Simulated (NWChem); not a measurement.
Single-point calculation of CH3Cu

- system: CH3Cu
- method: PBE0/3-21G, RKS, dispersion D3(0) (NWChem 7.3.0)

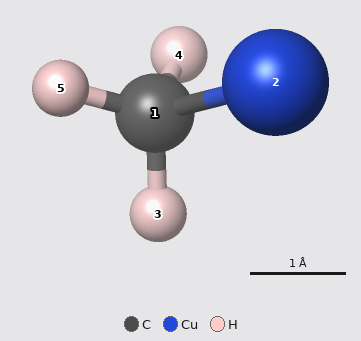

The structure (ball-and-stick view, seen at a tilt; atoms are numbered from 1 in the order of the input). Sticks mark near contacts. Bond lengths as drawn: C–Cu 1.90 Å and C–H 1.09 Å.

**Input**
```
start ch3cu
title "CH3Cu energy"
memory stack 880 mb heap 220 mb global 1100 mb
geometry units angstrom noautosym nocenter noautoz
C     0.417280    5.233800    1.118570
Cu   -0.797780    5.401440   -0.333410
H     0.302520    4.241720    1.558860
H     0.188140    6.003150    1.857960
H     1.433390    5.363690    0.742030
end
basis spherical bse
* library 3-21G
end
dft
xc pbe0
disp vdw 3
grid fine
convergence energy 1e-08
iterations 100
mulliken
print low
end
task dft energy
```

Hardware: 1 thread of Intel Xeon (Granite Rapids), 16 GiB of memory available, shared host.

Launched with:
```bash
nwchem ch3cu.nw > ch3cu.out
```

**Log**
```
Northwest Computational Chemistry Package (NWChem) 7.3.0
             --------------------------------------------------------

           Job information
           ---------------

    nwchem branch   = 7.3.0
    use scalapack   = T
    input           = ch3cu.nw
    prefix          = ch3cu.
    data base       = ./ch3cu.db
    status          = startup
    nproc           =        1

           Memory information
           ------------------

    heap     =     28835838 doubles =      220.0 Mbytes
    stack    =    115343355 doubles =      880.0 Mbytes
    global   =    144179200 doubles =     1100.0 Mbytes (distinct from heap & stack)
    total    =    288358393 doubles =     2200.0 Mbytes
    verify   = yes
    hardfail = no

           Directory information
           ---------------------

  0 permanent = .
  0 scratch   = .

                                NWChem Input Module
                                -------------------

                                   CH3Cu energy
                                   ------------

 Scaling coordinates for geometry "geometry" by  1.889725989
 (inverse scale =  0.529177249)

                             Geometry "geometry" -> ""
                             -------------------------

 Output coordinates in angstroms (scale by  1.889725989 to convert to a.u.)

  No.       Tag          Charge          X              Y              Z
 ---- ---------------- ---------- -------------- -------------- --------------
    1 C                    6.0000     0.41728000     5.23380000     1.11857000
    2 Cu                  29.0000    -0.79778000     5.40144000    -0.33341000
    3 H                    1.0000     0.30252000     4.24172000     1.55886000
    4 H                    1.0000     0.18814000     6.00315000     1.85796000
    5 H                    1.0000     1.43339000     5.36369000     0.74203000

      Atomic Mass
      -----------

      C                 12.000000
      Cu                62.929800
      H                  1.007825

 Effective nuclear repulsion energy (a.u.)      76.6428310983

            Nuclear Dipole moment (a.u.)
            ----------------------------
        X                 Y               Z
 ---------------- ---------------- ----------------
   -35.3527859245   384.8485935194     2.2702790082

            XYZ format geometry
            -------------------
     5
 geometry
 C                     0.41728000     5.23380000     1.11857000
 Cu                   -0.79778000     5.40144000    -0.33341000
 H                     0.30252000     4.24172000     1.55886000
 H                     0.18814000     6.00315000     1.85796000
 H                     1.43339000     5.36369000     0.74203000

 ==============================================================================
                                internuclear distances
 ------------------------------------------------------------------------------
       center one      |      center two      | atomic units |  angstroms
 ------------------------------------------------------------------------------
    2 Cu               |   1 C                |     3.59183  |     1.90072
    3 H                |   1 C                |     2.06253  |     1.09144
    4 H                |   1 C                |     2.06240  |     1.09138
    5 H                |   1 C                |     2.06243  |     1.09139
 ------------------------------------------------------------------------------
                         number of included internuclear distances:          4
 ==============================================================================

 ==============================================================================
                                 internuclear angles
 ------------------------------------------------------------------------------
        center 1       |       center 2       |       center 3       |  degrees
 ------------------------------------------------------------------------------
    2 Cu               |   1 C                |   3 H                |   108.73
    2 Cu               |   1 C                |   4 H                |   108.73
    2 Cu               |   1 C                |   5 H                |   108.73
    3 H                |   1 C                |   4 H                |   110.21
    3 H                |   1 C                |   5 H                |   110.20
    4 H                |   1 C                |   5 H                |   110.20
 ------------------------------------------------------------------------------
                            number of included internuclear angles:          6
 ==============================================================================

 Summary of "ao basis" -> "" (spherical)
 ------------------------------------------------------------------------------
       Tag                 Description            Shells   Functions and Types
 ---------------- ------------------------------  ------  ---------------------
 *                           3-21G                    on all atoms

                                 NWChem DFT Module
                                 -----------------

                                   CH3Cu energy

                      Basis "ao basis" -> "ao basis" (spherical)
                      -----
  [basis functions not shown]

 Summary of "ao basis" -> "ao basis" (spherical)
 ------------------------------------------------------------------------------
       Tag                 Description            Shells   Functions and Types
 ---------------- ------------------------------  ------  ---------------------
 C                           3-21G                   5        9   3s2p
 Cu                          3-21G                  11       27   5s4p2d
 H                           3-21G                   2        2   2s

  Caching 1-el integrals
   Time after variat. SCF:      0.1

     ---------------------------------------------
      Total Density - Mulliken Population Analysis
     ---------------------------------------------

    Atom       Charge   Shell Charges
 -----------   ------   -------------------------------------------------------
    1 C    6     7.00   1.99  0.39  1.54  1.20  1.89
    2 Cu  29    28.86   2.00  2.00  6.00  2.00  5.96  0.67  0.06  0.29  0.04  4.91  4.94
    3 H    1     0.71   0.41  0.30
    4 H    1     0.71   0.41  0.30
    5 H    1     0.71   0.41  0.30
   Time prior to 1st pass:      0.1

           Memory utilization after 1st SCF pass:
           Heap Space remaining (MW):        0.00                  54
          Stack Space remaining (MW):      115.34           115342972

   convergence    iter        energy       DeltaE   RMS-Dens  Diis-err    time
 ---------------- ----- ----------------- --------- --------- ---------  ------
 d= 0,ls=0.0,diis     1  -1671.4409794226 -1.75D+03  2.67D-01  1.63D+00     0.3
 d= 0,ls=0.5,diis     2  -1641.4654770982  3.00D+01  7.53D-02  9.97D+01     0.5
 d= 0,ls=0.5,diis     3  -1647.0888673216 -5.62D+00  5.17D-02  1.49D+02     0.8
 d= 0,ls=0.5,diis     4  -1650.8583909232 -3.77D+00  5.83D-02  1.47D+02     1.0
 d= 0,ls=0.5,diis     5  -1655.5565665174 -4.70D+00  3.64D-02  1.19D+02     1.2
 d= 0,ls=0.5,diis     6  -1658.6204836977 -3.06D+00  2.19D-02  9.81D+01     1.4
 d= 0,ls=0.5,diis     7  -1660.6094307524 -1.99D+00  1.66D-02  8.83D+01     1.6
 d= 0,ls=0.5,diis     8  -1662.3882444673 -1.78D+00  1.61D-02  8.11D+01     1.9
 d= 0,ls=0.5,diis     9  -1664.4592830221 -2.07D+00  1.39D-02  6.85D+01     2.1
 d= 0,ls=0.5,diis    10  -1666.2074220031 -1.75D+00  1.07D-02  5.51D+01     2.3
 d= 0,ls=0.5,diis    11  -1667.2796289917 -1.07D+00  1.09D-01  4.69D+01     2.6
 d= 0,ls=0.5,diis    12  -1665.8209426742  1.46D+00  2.55D-02  1.04D+02     2.8
 d= 0,ls=0.5,diis    13  -1669.2908814172 -3.47D+00  4.34D-02  3.89D+01     3.1
 d= 0,ls=0.5,diis    14  -1671.0945451302 -1.80D+00  2.84D-02  6.65D+00     3.3
 d= 0,ls=0.5,diis    15  -1671.5459931987 -4.51D-01  1.22D-02  4.94D-01     3.5
 d= 0,ls=0.5,diis    16  -1671.6163059230 -7.03D-02  5.42D-03  1.10D-01     3.7
  Resetting Diis
 d= 0,ls=0.5,diis    17  -1671.6367245695 -2.04D-02  4.00D-03  2.98D-02     4.0
 d= 0,ls=0.5,diis    18  -1671.6437229407 -7.00D-03  4.79D-03  2.58D-02     4.2
 d= 0,ls=0.5,diis    19  -1671.6472744142 -3.55D-03  2.63D-03  6.05D-02     4.4
 d= 0,ls=0.5,diis    20  -1671.6496314384 -2.36D-03  2.85D-03  3.10D-02     4.7
 d= 0,ls=0.5,diis    21  -1671.6517406125 -2.11D-03  2.53D-03  6.45D-03     4.9
 d= 0,ls=0.5,diis    22  -1671.6526728148 -9.32D-04  1.48D-03  6.41D-04     5.1
 d= 0,ls=0.5,diis    23  -1671.6530090804 -3.36D-04  1.03D-03  6.38D-04     5.3
 d= 0,ls=0.5,diis    24  -1671.6531992826 -1.90D-04  6.53D-04  7.66D-04     5.5
 d= 0,ls=0.5,diis    25  -1671.6533160983 -1.17D-04  4.68D-04  5.89D-04     5.7
 d= 0,ls=0.5,diis    26  -1671.6533851410 -6.90D-05  3.35D-04  5.56D-04     5.9
 d= 0,ls=0.5,diis    27  -1671.6534318683 -4.67D-05  2.48D-04  4.17D-04     6.1
 d= 0,ls=0.5,diis    28  -1671.6534629994 -3.11D-05  1.81D-04  2.85D-04     6.4
 d= 0,ls=0.5,diis    29  -1671.6534839272 -2.09D-05  1.42D-04  1.64D-04     6.6
 d= 0,ls=0.5,diis    30  -1671.6534960269 -1.21D-05  1.15D-04  1.04D-04     6.8
 d= 0,ls=0.5,diis    31  -1671.6535042909 -8.26D-06  9.13D-05  5.55D-05     7.0
 d= 0,ls=0.5,diis    32  -1671.6535086006 -4.31D-06  7.10D-05  3.84D-05     7.2
 d= 0,ls=0.5,diis    33  -1671.6535113306 -2.73D-06  5.79D-05  2.51D-05     7.4
 d= 0,ls=0.5,diis    34  -1671.6535130962 -1.77D-06  4.65D-05  1.56D-05     7.6
 d= 0,ls=0.5,diis    35  -1671.6535141917 -1.10D-06  3.56D-05  9.50D-06     7.8
 d= 0,ls=0.5,diis    36  -1671.6535148474 -6.56D-07  2.71D-05  5.77D-06     8.1
 d= 0,ls=0.5,diis    37  -1671.6535152464 -3.99D-07  2.02D-05  3.42D-06     8.3
 d= 0,ls=0.5,diis    38  -1671.6535154847 -2.38D-07  1.47D-05  1.95D-06     8.5
 d= 0,ls=0.5,diis    39  -1671.6535156204 -1.36D-07  1.10D-05  1.19D-06     8.7
 d= 0,ls=0.5,diis    40  -1671.6535157060 -8.55D-08  8.18D-06  6.81D-07     8.9
 d= 0,ls=0.5,diis    41  -1671.6535157544 -4.85D-08  6.64D-06  4.31D-07     9.1
 d= 0,ls=0.5,diis    42  -1671.6535157833 -2.89D-08  5.47D-06  3.05D-07     9.3
 d= 0,ls=0.5,diis    43  -1671.6535158035 -2.02D-08  4.74D-06  2.03D-07     9.5
 d= 0,ls=0.5,diis    44  -1671.6535158178 -1.43D-08  4.01D-06  1.26D-07     9.8
 d= 0,ls=0.5,diis    45  -1671.6535158274 -9.52D-09  3.64D-06  7.86D-08    10.0

         Total DFT energy =    -1671.653515833888
      One electron energy =    -2483.723145445077
           Coulomb energy =      808.805396684317
    Exchange-Corr. energy =      -73.377022292093
 Nuclear repulsion energy =       76.642831098299

    Dispersion correction =       -0.001575879335

 Numeric. integr. density =       38.000000393964

     Total iterative time =     10.1s

     ---------------------------------------------
      Total Density - Mulliken Population Analysis
     ---------------------------------------------

    Atom       Charge   Shell Charges
 -----------   ------   -------------------------------------------------------
    1 C    6     7.08   1.99  0.34  1.61  1.24  1.89
    2 Cu  29    28.64   2.00  2.00  6.00  2.00  5.95  0.97  0.02  0.51  0.08  4.55  4.57
    3 H    1     0.76   0.46  0.30
    4 H    1     0.76   0.46  0.30
    5 H    1     0.76   0.46  0.30

     -------------------------------------------
      Total Density - Lowdin Population Analysis
     -------------------------------------------

    Atom       Charge   Shell Charges
 -----------   ------   -------------------------------------------------------
    1 C    6     6.57   1.98  0.44  1.55  0.63  1.97
    2 Cu  29    28.83   2.00  2.00  5.99  1.99  5.91  0.83  0.25  0.57  0.13  4.53  4.63
    3 H    1     0.87   0.45  0.42
    4 H    1     0.87   0.45  0.42
    5 H    1     0.87   0.45  0.42

 Task  times  cpu:       10.2s     wall:       10.2s
 Total times  cpu:       10.2s     wall:       10.2s
```

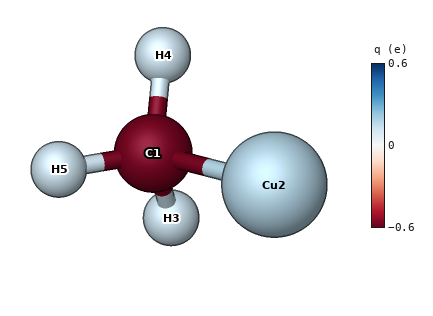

Löwdin charges, as the colour of each atom (ball-and-stick view, seen at a tilt; atoms are numbered from 1 in the order of the input). By element: C −0.57, Cu +0.17 and H +0.13 e.

**Key numbers**

| quantity | value |
| --- | --- |
| outcome | converged |
| total energy | −1671.653516 hartree |
| dispersion energy | −0.001576 hartree |
| wall time | 11 s |
| peak memory | 0.12 GiB |
